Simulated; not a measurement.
# Simulated STM of Cu(111)-(2x1)-In surface alloy

Aim: Tersoff-Hamann images and vacuum spectra of Cu(111)-(2x1)-In surface alloy.

Calculated with an electronic-structure code; plane-wave DFT, r2SCAN, built-in PAW, in the first sound run; inputs show where later runs differ.

## Step 1: Starting point

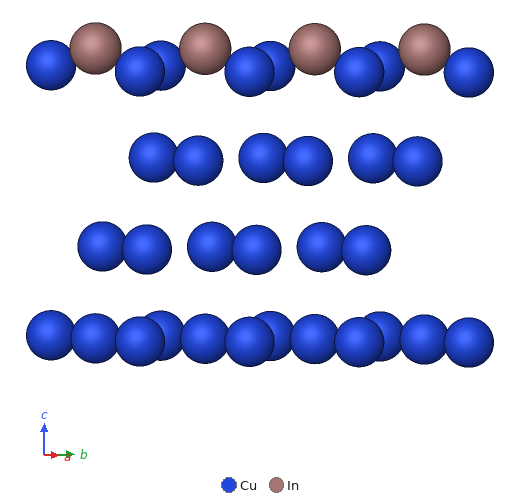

Start, viewed from the side, with the c axis up; copper blue, indium brown. 1×3×1 cells are drawn. Some periodic images of atoms are drawn too.

The cell holds 8 atoms: 7 Cu and 1 In. Cell: a = 5.105 Å, b = 2.553 Å, c = 23.713 Å, α = 90.0°, β = 90.0°, γ = 60.0°. Vacuum lies along c.

## Step 2: Relaxation

The structure is relaxed first, because levels and dipoles at a surface follow the positions of the outer atoms.

input.yaml

```yaml
crystal:
  lattice:
    - [5.1053109602, 0.0, 0.0]
    - [1.27632774, 2.2106644929, 0.0]
    - [0.0, 0.0, 23.7127034153]
  atoms:
    - { symbol: Cu, position: [0.0, 0.0, 0.3584576525] }
    - { symbol: Cu, position: [0.5, 0.0, 0.3584576525] }
    - { symbol: Cu, position: [0.16666667, 0.33333333, 0.4463529226] }
    - { symbol: Cu, position: [0.66666667, 0.33333333, 0.4463529226] }
    - { symbol: Cu, position: [0.33333333, 0.66666667, 0.5342481927] }
    - { symbol: Cu, position: [0.83333333, 0.66666667, 0.5342481927] }
    - { symbol: Cu, position: [0.0, 0.0, 0.6221434628] }
    - { symbol: In, position: [0.5, 0.0, 0.6415423475] }
kpoints:
  mp_grid: { grid: [6, 12, 1] }
hamiltonian:
  xc: r2scan
scf:
  occupations: { method: fermi_dirac, width: 0.1 }
  convergence: { dr2_threshold: 1.0e-08 }
efield:
  axis: 3
  dipole_correction: true
  ramp_position: 0.97
  ramp_width: 0.06
relax:
  f_tol: 0.015
  max_steps: 90
  constraints: [{ sites: [0, 1, 2, 3] }]
output:
  write_potential: true
  write_density: true
  volumetric_format: npy
```

Run with:

```console
> dft run input.yaml --threads 4 --pin off --max-ram 6144MiB --backend cpu --events-out ev --progress --plain --runs-dir out
```

Numbers of over 12 decimals in the logs are rounded to 6 here.

The log of the run:

```text
Engine: dft, aarch64-unknown-linux-gnu
Pseudopotentials: kind: paw
Pseudopotential: Cu, paw, valence charge 19, recommended cutoff 500 eV (meta_gga), Cu.paw
Pseudopotential: In, paw, valence charge 13, recommended cutoff 500 eV (meta_gga), In.paw
Functional definition: r2SCAN
  parameter k0 = 0.174
  parameter k1 = 0.065
  parameter a1 = 4.9479
  exchange = r2scan_x(k0 = k0, k1 = k1, a1 = a1)
  correlation = r2scan_c
Crystal: 8 atoms, lattice volume = 267.625 Å³
Basis set: ecut = 500 eV, 6843 PW (Γ), exchange–correlation on 160×80×720 points (64 copies of the dense FFT grid, shifted against one another)
Bands: 88, of which v1, the nominal top of the filled ones, is band 73 counted from 1 (72 counted from 0)
Symmetry: 2 space group operations
Space group: Pm (ITA 6), of the structure as read, at distance tolerance 6.4e-5 Å
k-points: 25 of 72 (time reversal used)
Non-local potential: Cu, projectors of the file, l = 0: 3, l = 1: 2, l = 2: 3, l = 3: 1
Non-local potential: In, projectors of the file, l = 0: 2, l = 1: 2, l = 2: 2, l = 3: 2
PAW form: soft (Blöchl's): semilocal exchange-correlation on the pseudo side does not see the compensation charge
PAW frozen core: Cu, regenerated for the run's functional (the file was generated under x = pbe(κ = 0.804, μ = 0.219515), c = pbe(β = 0.066725))
PAW frozen core: In, regenerated for the run's functional (the file was generated under x = pbe(κ = 0.804, μ = 0.219515), c = pbe(β = 0.066725))
PAW one-centre angular grid: Cu, 590 points (default); XC on 160 Gauss nodes
PAW one-centre angular grid: In, 590 points (default); XC on 289 of its mesh's 2783 points in the sphere
Initial density: superposition of atomic densities (neutral atoms: chi_scale 0, normalization atom), corrected by the library's trained network
Initial wavefunctions: pseudopotential atomic-orbital guess
Functional: x = r2scan, c = r2scan; τ floored in thin density (d = 2e-4 eV/Å³)
SCF iter   1: F=—  HF=-52028.650139 eV  |F-HF|=—  |Δ(HF+E_count)|=         —  Δρ=2.46e-2  dr2=1.54e0  dr2_τ=1.34e-2  ethr=1.77e-3  p=0.040 e·Å  D=2.70e-2 V/Å  ΔV_dip=-0.64 eV  dr2_dipole=2.55e-1  V_vac-E_F(+/−)=4.42/5.06 eV  ⟨swp⟩=8.0  Hψ=9927  notcnv=0  defer=93
efield: sawtooth ramp at fractional position 0.9700 (set: `efield.ramp_position`, or a place that a band, a saddle search or an elastic batch's reference lends), width 0.0600; the density the first Hamiltonian is built on has a dipole p = 0.040 e·Å; the dipole correction subtracts the counter field D = 2.70e-2 V/Å, which shifts the + side's vacuum level by -0.64 eV against the − side's; the planar-averaged density in the ramp window peaks in size at 2.9e-5 e/Å³
preconditioner: auto → LDOS  [metal: Δε(μ)=0.045 eV  Ē_g=10.171 eV  σ=0.100 eV  W_gap=0.11  n_scr=50 (ndim 8)  ℏωp=21.5 eV  f_vac=0.585  D(μ)=3.37/eV (n_scr^D=16)  β→1.0]
SCF iter   2: F=—  HF=-52029.729694 eV  |F-HF|=—  |Δ(HF+E_count)|=    1.08e0  Δρ=6.00e-2  dr2=5.37e0  dr2_τ=2.94e-2  ethr=1.06e-3  p=0.044 e·Å  D=2.98e-2 V/Å  ΔV_dip=-0.71 eV  dr2_dipole=1.71e-3  V_vac-E_F(+/−)=3.96/4.67 eV  ⟨swp⟩=3.0  Hψ=5303  notcnv=0  defer=137  recentre
SCF iter   3: F=—  HF=-52028.549049 eV  |F-HF|=—  |Δ(HF+E_count)|=    1.18e0  Δρ=1.06e-2  dr2=2.90e-1  dr2_τ=9.70e-4  ethr=1.06e-3  p=0.048 e·Å  D=3.27e-2 V/Å  ΔV_dip=-0.77 eV  dr2_dipole=4.41e-2  V_vac-E_F(+/−)=4.27/5.05 eV  ⟨swp⟩=2.7  Hψ=4703  notcnv=0  defer=122
SCF iter   4: F=—  HF=-52028.508145 eV  |F-HF|=—  |Δ(HF+E_count)|=   4.09e-2  Δρ=1.24e-3  dr2=4.57e-3  dr2_τ=5.33e-5  ethr=1.98e-4  p=0.050 e·Å  D=3.39e-2 V/Å  ΔV_dip=-0.80 eV  dr2_dipole=6.84e-4  V_vac-E_F(+/−)=4.18/4.99 eV  ⟨swp⟩=2.0  Hψ=3588  notcnv=0  defer=133
SCF iter   5: F=—  HF=-52028.508005 eV  |F-HF|=—  |Δ(HF+E_count)|=   1.40e-4  Δρ=9.29e-4  dr2=2.41e-3  dr2_τ=2.15e-5  ethr=3.13e-6  p=0.050 e·Å  D=3.39e-2 V/Å  ΔV_dip=-0.80 eV  dr2_dipole=2.66e-4  V_vac-E_F(+/−)=4.17/4.97 eV  ⟨swp⟩=2.9  Hψ=4447  notcnv=0  defer=133
SCF iter   6: F=—  HF=-52028.508049 eV  |F-HF|=—  |Δ(HF+E_count)|=   4.45e-5  Δρ=3.48e-4  dr2=4.27e-4  dr2_τ=4.25e-6  ethr=1.65e-6  p=0.050 e·Å  D=3.35e-2 V/Å  ΔV_dip=-0.80 eV  dr2_dipole=4.84e-5  V_vac-E_F(+/−)=4.16/4.96 eV  ⟨swp⟩=1.9  Hψ=2662  notcnv=0  defer=133
SCF iter   7: F=—  HF=-52028.508216 eV  |F-HF|=—  |Δ(HF+E_count)|=   1.67e-4  Δρ=1.59e-4  dr2=5.81e-5  dr2_τ=4.74e-7  ethr=2.93e-7  p=0.049 e·Å  D=3.30e-2 V/Å  ΔV_dip=-0.78 eV  dr2_dipole=1.04e-7  V_vac-E_F(+/−)=4.16/4.94 eV  ⟨swp⟩=2.0  Hψ=3174  notcnv=0  defer=133
SCF iter   8: F=—  HF=-52028.508223 eV  |F-HF|=—  |Δ(HF+E_count)|=   6.19e-6  Δρ=4.05e-5  dr2=7.36e-6  dr2_τ=6.89e-8  ethr=3.98e-8  p=0.049 e·Å  D=3.28e-2 V/Å  ΔV_dip=-0.78 eV  dr2_dipole=4.71e-7  V_vac-E_F(+/−)=4.16/4.94 eV  ⟨swp⟩=2.0  Hψ=3081  notcnv=0  defer=133
SCF iter   9: F=—  HF=-52028.508209 eV  |F-HF|=—  |Δ(HF+E_count)|=   1.32e-5  Δρ=2.97e-5  dr2=2.13e-6  dr2_τ=1.84e-8  ethr=5.04e-9  p=0.048 e·Å  D=3.27e-2 V/Å  ΔV_dip=-0.77 eV  dr2_dipole=7.25e-9  V_vac-E_F(+/−)=4.16/4.94 eV  ⟨swp⟩=2.0  Hψ=3131  notcnv=0  defer=133
SCF iter  10: F=—  HF=-52028.508210 eV  |F-HF|=—  |Δ(HF+E_count)|=   3.87e-7  Δρ=1.58e-5  dr2=4.23e-7  dr2_τ=4.49e-9  ethr=1.46e-9  p=0.048 e·Å  D=3.26e-2 V/Å  ΔV_dip=-0.77 eV  dr2_dipole=8.53e-10  V_vac-E_F(+/−)=4.16/4.94 eV  ⟨swp⟩=2.0  Hψ=3063  notcnv=0  defer=133
SCF iter  11: F=—  HF=-52028.508210 eV  |F-HF|=—  |Δ(HF+E_count)|=   9.15e-8  Δρ=3.34e-6  dr2=6.86e-8  dr2_τ=5.12e-10  ethr=2.90e-10  p=0.048 e·Å  D=3.26e-2 V/Å  ΔV_dip=-0.77 eV  dr2_dipole=2.79e-8  V_vac-E_F(+/−)=4.16/4.94 eV  ⟨swp⟩=2.0  Hψ=3081  notcnv=0  defer=133
SCF iter  12: F=—  HF=-52028.508210 eV  |F-HF|=—  |Δ(HF+E_count)|=   4.34e-8  Δρ=2.37e-6  dr2=1.83e-8  dr2_τ=1.55e-10  ethr=4.70e-11  p=0.048 e·Å  D=3.26e-2 V/Å  ΔV_dip=-0.77 eV  dr2_dipole=2.94e-9  V_vac-E_F(+/−)=4.16/4.94 eV  ⟨swp⟩=2.0  Hψ=3107  notcnv=0  defer=133
SCF iter  13: F=-52028.508210 eV  HF=-52028.508210 eV  |F-HF|=1.28e-9  |Δ(HF+E_count)|=   1.46e-8  Δρ=1.27e-6  dr2=3.35e-9  dr2_τ=1.85e-11  ethr=6.85e-12  p=0.048 e·Å  D=3.26e-2 V/Å  ΔV_dip=-0.77 eV  dr2_dipole=2.51e-10  V_vac-E_F(+/−)=4.16/4.94 eV  ⟨swp⟩=9.3  Hψ=14376  notcnv=0
SCF 1 converged in 13 iterations: F = -52028.508210 eV  dr2 = 3.35e-9
  greatest PAW one-centre occupation: 1.000 electrons in one spin orbital (limit 2), on the Cu atom at site 0 (counted from 0), in its partial waves of l = 0
relax step   1: F+E_penalty+E_count = -52028.50820988 eV  Δ(F+E_penalty+E_count) = +0.000e0 eV  max|allowed force component| = 3.418e-1 eV/Å  Δτ_max = 0.0000 Å  (13 SCF iters, accepted)
Initial density: handed on by an earlier stage of this run
[...]
SCF iter   6: F=—  HF=-52028.567730 eV  |F-HF|=—  |Δ(HF+E_count)|=   1.32e-5  Δρ=3.88e-5  dr2=2.52e-6  dr2_τ=2.03e-8  ethr=1.21e-8  p=0.057 e·Å  D=3.84e-2 V/Å  ΔV_dip=-0.91 eV  dr2_dipole=2.24e-8  V_vac-E_F(+/−)=4.00/4.91 eV  ⟨swp⟩=2.2  Hψ=3404  notcnv=0  defer=128
SCF iter   7: F=—  HF=-52028.567714 eV  |F-HF|=—  |Δ(HF+E_count)|=   1.56e-5  Δρ=8.29e-6  dr2=1.15e-7  dr2_τ=5.17e-9  ethr=1.73e-9  p=0.057 e·Å  D=3.84e-2 V/Å  ΔV_dip=-0.91 eV  dr2_dipole=2.36e-9  V_vac-E_F(+/−)=4.00/4.91 eV  ⟨swp⟩=3.0  Hψ=3718  notcnv=0  defer=128
SCF iter   8: F=—  HF=-52028.567715 eV  |F-HF|=—  |Δ(HF+E_count)|=   8.55e-8  Δρ=3.22e-6  dr2=1.68e-8  dr2_τ=4.26e-10  ethr=7.90e-11  p=0.057 e·Å  D=3.84e-2 V/Å  ΔV_dip=-0.91 eV  dr2_dipole=6.45e-12  V_vac-E_F(+/−)=4.00/4.91 eV  ⟨swp⟩=2.7  Hψ=4080  notcnv=0  defer=128
SCF iter   9: F=-52028.567715 eV  HF=-52028.567715 eV  |F-HF|=1.50e-9  |Δ(HF+E_count)|=   1.76e-8  Δρ=2.17e-6  dr2=8.23e-9  dr2_τ=1.03e-10  ethr=6.85e-12  p=0.057 e·Å  D=3.84e-2 V/Å  ΔV_dip=-0.91 eV  dr2_dipole=2.55e-11  V_vac-E_F(+/−)=4.00/4.91 eV  ⟨swp⟩=9.8  Hψ=15074  notcnv=0
SCF 5 converged in 9 iterations: F = -52028.567715 eV  dr2 = 8.23e-9
relax step   5: F+E_penalty+E_count = -52028.56771452 eV  Δ(F+E_penalty+E_count) = -2.426e-4 eV  max|allowed force component| = 4.925e-3 eV/Å  Δτ_max = 0.0146 Å  (9 SCF iters, accepted)
NSCF: frozen V_eff on 25 k-points
the band table was solved once a step of the walk had ended and its energy, with any forces and stress, was formed, with the checks that follow a solve (11979 applications of the Hamiltonian). They found nothing against the state; the energy, forces and stress were not computed again (output.eigenvalues in the input reference)
iter 1 solved again at ethr=5.64e-12 eV; its pass at ethr=3.10e-3 eV (dr2=8.24e-9 eV) is discarded
SCF iter   1: F=—  HF=-52028.567715 eV  |F-HF|=—  |Δ(HF+E_count)|=         —  Δρ=2.17e-6  dr2=8.23e-9  dr2_τ=1.03e-10  ethr=5.64e-12  p=0.057 e·Å  D=3.84e-2 V/Å  ΔV_dip=-0.91 eV  dr2_dipole=2.55e-11  V_vac-E_F(+/−)=4.00/4.91 eV  ⟨swp⟩=1.9  Hψ=7371  notcnv=0
efield: sawtooth ramp at fractional position 0.9700 (kept from the solve that this one continues, or follows in the run), width 0.0600; the density the first Hamiltonian is built on has a dipole p = 0.057 e·Å; the dipole correction subtracts the counter field D = 3.84e-2 V/Å, which shifts the + side's vacuum level by -0.91 eV against the − side's; the planar-averaged density in the ramp window peaks in size at 3.5e-6 e/Å³
preconditioner: auto → LDOS  [metal: Δε(μ)=0.046 eV  Ē_g=9.851 eV  σ=0.100 eV  W_gap=0.11  n_scr=50 (ndim 8)  ℏωp=21.5 eV  f_vac=0.581  D(μ)=3.43/eV (n_scr^D=20)  β→1.0]
SCF iter   2: F=—  HF=-52028.567715 eV  |F-HF|=—  |Δ(HF+E_count)|=   9.96e-9  Δρ=4.50e-6  dr2=3.09e-8  dr2_τ=1.60e-10  ethr=5.64e-12  p=0.057 e·Å  D=3.84e-2 V/Å  ΔV_dip=-0.91 eV  dr2_dipole=5.33e-11  V_vac-E_F(+/−)=4.00/4.91 eV  ⟨swp⟩=9.8  Hψ=15178  notcnv=0  recentre
iter 3 met the thresholds in force, and the SCF goes on: an eigenvalue changes by 5.31 meV, over its tolerance of 3.16 meV (output.eigenvalues, Limitations)
SCF iter   3: F=-52028.567715 eV  HF=-52028.567715 eV  |F-HF|=7.79e-10  |Δ(HF+E_count)|=   5.06e-9  Δρ=6.94e-7  dr2=8.55e-10  dr2_τ=8.30e-12  ethr=5.64e-12  p=0.057 e·Å  D=3.84e-2 V/Å  ΔV_dip=-0.91 eV  dr2_dipole=8.80e-12  V_vac-E_F(+/−)=4.00/4.91 eV  ⟨swp⟩=7.0  Hψ=14815  notcnv=0
SCF iter   4: F=-52028.567715 eV  HF=-52028.567715 eV  |F-HF|=2.26e-10  |Δ(HF+E_count)|=   1.28e-9  Δρ=5.52e-7  dr2=5.06e-10  dr2_τ=3.85e-12  ethr=1.00e-12  p=0.057 e·Å  D=3.84e-2 V/Å  ΔV_dip=-0.91 eV  dr2_dipole=4.61e-17  V_vac-E_F(+/−)=4.00/4.91 eV  ⟨swp⟩=6.2  Hψ=13145  notcnv=0
SCF 6 converged in 4 iterations: F = -52028.567715 eV  dr2 = 5.06e-10
NSCF: frozen V_eff on 25 k-points
the band table was solved once a step of the walk had ended and its energy, with any forces and stress, was formed, with the checks that follow a solve (10513 applications of the Hamiltonian). They found nothing against the state; the energy, forces and stress were not computed again (output.eigenvalues in the input reference)
WARN: The output density's exchange-correlation potential varies sharply where the density is thin. Do not read a vacuum level from v_tot or v_xc, or from such a field of the output density. On a cell that repeats whose density bears no net charge and no dipole along the vacuum's axis use v_es (v_loc + v_h of the components); under efield.dipole_correction with no amplitude use v_es + v_field, which holds any externa [...]
SCF converged after 4 iterations
an eigenvalue changed by more than its tolerance at an iteration that met the thresholds in force, so the SCF went on 1 time: the last check found none over its tolerance
Free energy (F): -52028.567715 eV
Harris-Foulkes:  -52028.567715 eV  (|F-HF|=2.26e-10)
Internal energy: -52028.459994 eV  (E = F + TS)
E sigma→0 (E₀):  -52028.513854 eV
Entropy (-TS):   -0.107720 eV (-13.465 meV/atom)
Fermi energy:    3.470921 eV
Dipole field:    D = 0.038412 V/Å  (p = 0.056811 e·Å, saw-weighted, corrected)
Work function:   Φ+ = 3.9988 eV   Φ− = 4.9096 eV
Levels:          The Fermi level and band energies are counted from a zero that moves with the ramp; work functions are not
--- Per-component energies (eV) ---
  E_band       = -4563.918507
  E_kinetic    = 2342.053165
  E_local      = -320174.349776  (includes V_loc(G=0)·N_el)
  E_nonlocal   = 3142.399803
  E_hartree    = 157397.061184
  E_xc         = -785.073335
  E_vxc        = -976.386947  (∫ρ·V_xc dr)
  E_paw        = -15938.224693  (= ΣΔE_a)
  E_vpaw       = -3764.130702  (= ΣTr[D̂ρ^β])
  E_aug_tail   = 0.001009  (compensation charges beyond the density's cutoff)
  E_vtau       = 70.511137  (kinetic-family band-sum trace: ∫τ·v_τ [+ j·A + Jᵃ·Aᵃ] dr)
  E_efield     = 0.001091  (sawtooth field / dipole correction)
  E_vefield    = 1.865755  (∫n·V_field dr)
  E_ewald      = 121988.813767
  E_core_change = -1.142210  (= ΣΔE_core)
  E_smearing   = -0.107720  (= −TS)
  E_closure    = -0.000000  (closes the sum)
  Σ components = -52028.567715   (vs F -52028.567715, Δ=0.00e0)
--- Forces (eV/Å), atoms counted from 1 ---
  atom   1  Cu     0.00357434    -0.00206365     0.23228251
  atom   2  Cu    -0.00921503     0.00532030     0.22799242
  atom   3  Cu     0.02878041    -0.01661638    -0.20272271
  atom   4  Cu    -0.02063808     0.01191540    -0.25792314
  atom   5  Cu     0.00118427    -0.00068374     0.00313535
  atom   6  Cu    -0.00001251     0.00000722    -0.00217955
  atom   7  Cu     0.00126572    -0.00073077    -0.00102943
  atom   8  In    -0.00493813     0.00285103     0.00044264
  max |Σ_I F_I| component: 1.92e-6 eV/Å
--- Band table (eV; the first three rows and the last of 25) ---
  k-point 0: bands = [... 69 lower, 1.7824, 1.8476, 2.1138, 2.4729, 2.7924, 3.6053, 4.3371, 4.9873, ... 11 higher]
  k-point 1: bands = [... 69 lower, 1.7765, 1.8019, 1.9297, 2.5174, 3.2859, 3.5061, 4.4856, 5.7173, ... 11 higher]
  k-point 2: bands = [... 69 lower, 1.7778, 1.8807, 2.2995, 2.5838, 3.4827, 4.2366, 4.7270, 6.4749, ... 11 higher]
  k-point 24: bands = [... 69 lower, 2.3930, 3.3869, 3.5010, 4.4788, 4.8617, 6.7965, 6.8092, 8.7466, ... 11 higher]
--- Relaxed structure (5 steps of the walk, 5 accepted, 0 SCFs on fresh bases) ---
  F+E_penalty+E_count = -52028.56771452 eV   max|allowed force component| = 4.925e-3 eV/Å
  atoms:
    - { symbol: Cu, position: [0.0, 0.0, 0.3584576525] }
    - { symbol: Cu, position: [0.500000, 0.0, 0.3584576525] }
    - { symbol: Cu, position: [0.166667, 0.333333, 0.4463529226] }
    - { symbol: Cu, position: [0.66666667, 0.333333, 0.4463529226] }
    - { symbol: Cu, position: [0.337079, 0.662921, 0.533055] }
    - { symbol: Cu, position: [0.831729, 0.668271, 0.531594] }
    - { symbol: Cu, position: [-0.00459933, 0.00459933, 0.616361] }
    - { symbol: In, position: [0.495722, 0.00427793, 0.648618] }
```

Run time: 4 min. Hardware: 4 threads of Arm Neoverse V1, shared host; peak memory 1.8 GiB; 15 min of CPU time.

Step by step:

| step | energy less that of the first step (eV) | largest force component (eV/Å) |
| --- | --- | --- |
| 1 | 0.0000 | 0.3418 |
| 2 | -0.0334 | 0.2842 |
| 3 | -0.0584 | 0.0673 |
| 4 | -0.0593 | 0.0180 |
| 5 | -0.0595 | 0.0049 |

The run keeps the 2 symmetry operations that it works with, so distortions that break them were not tested.

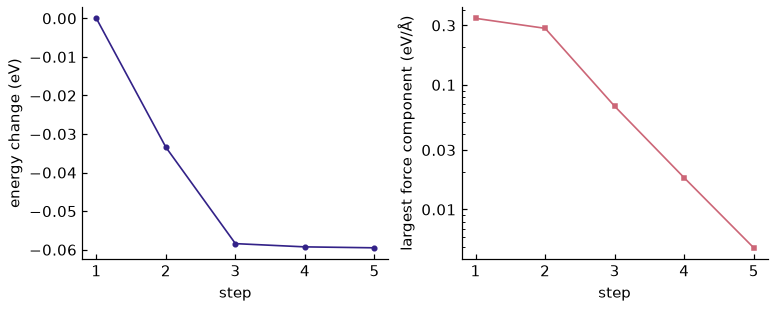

Energy and largest force along the relaxation.

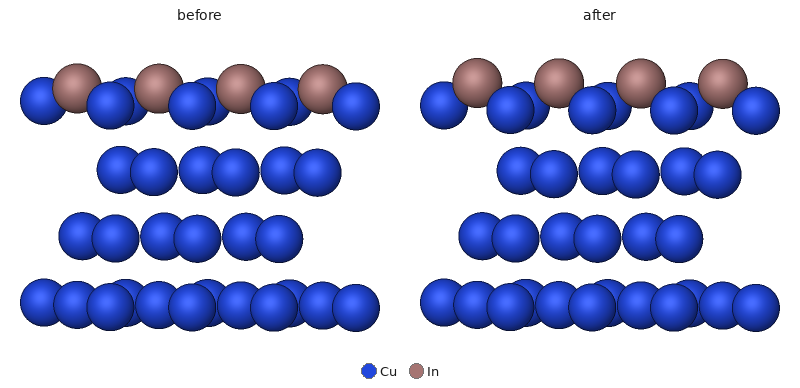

Before and after, at one scale.

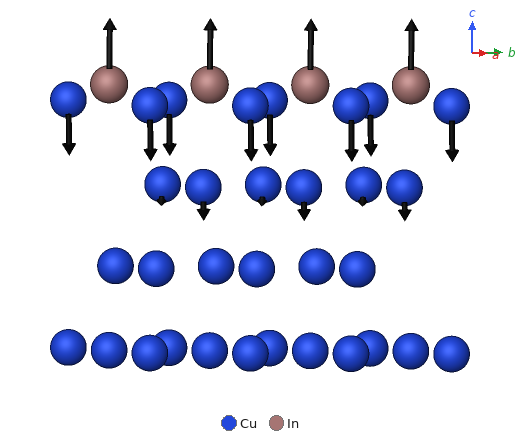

Displacements in the relaxation, exaggerated; the longest in the cell stands for 0.17 Å. 1×3×1 cells are drawn. Some periodic images of atoms are drawn too.

The atoms that moved most (Å):

```
atom      dx      dy      dz  length
 In8  -0.016   0.009   0.168   0.169
 Cu7  -0.018   0.010  -0.137   0.139
 Cu6  -0.006   0.004  -0.063   0.063
 Cu5   0.014  -0.008  -0.028   0.033
```

Final coordinates:

```cif
data_structure
_symmetry_space_group_name_H-M 'P 1'
_symmetry_Int_Tables_number 1
_cell_length_a 5.1053
_cell_length_b 2.5527
_cell_length_c 23.7127
_cell_angle_alpha 90.000
_cell_angle_beta 90.000
_cell_angle_gamma 60.000
_cell_volume 267.62
loop_
_atom_site_label
_atom_site_type_symbol
_atom_site_fract_x
_atom_site_fract_y
_atom_site_fract_z
_atom_site_occupancy
Cu1 Cu 0.00000 0.00000 0.35846 1
Cu2 Cu 0.50000 0.00000 0.35846 1
Cu3 Cu 0.16667 0.33333 0.44635 1
Cu4 Cu 0.66667 0.33333 0.44635 1
Cu5 Cu 0.33708 0.66292 0.53306 1
Cu6 Cu 0.83173 0.66827 0.53159 1
Cu7 Cu 0.99540 0.00460 0.61636 1
In8 In 0.49572 0.00428 0.64862 1
```

This step gave:

```yaml
energy_at_zero_smearing: -52028.5139 eV
work_function_upper_face: 3.999 eV
work_function_lower_face: 4.910 eV
dipole_along_the_normal: 0.05681 e·Å
step_between_the_vacuum_levels: -0.9109 eV
```

The relaxation took 5 steps and lowered the energy by 0.060 eV; the largest force on the free atoms ends at 0.0049 eV/Å.

The work function of the upper face is 4.00 eV.

(Part 1 of 3 ends here.)

[Logs are printed without paths, hosts, clocks, repeated set-up lines and the standing remarks that a program may print on its own settings, such as how far it seeks lower states.]

[Hosts, paths, dates, database ids (printed as entryN), source tags and the programs' standing remarks are cut or masked in the printed files.]
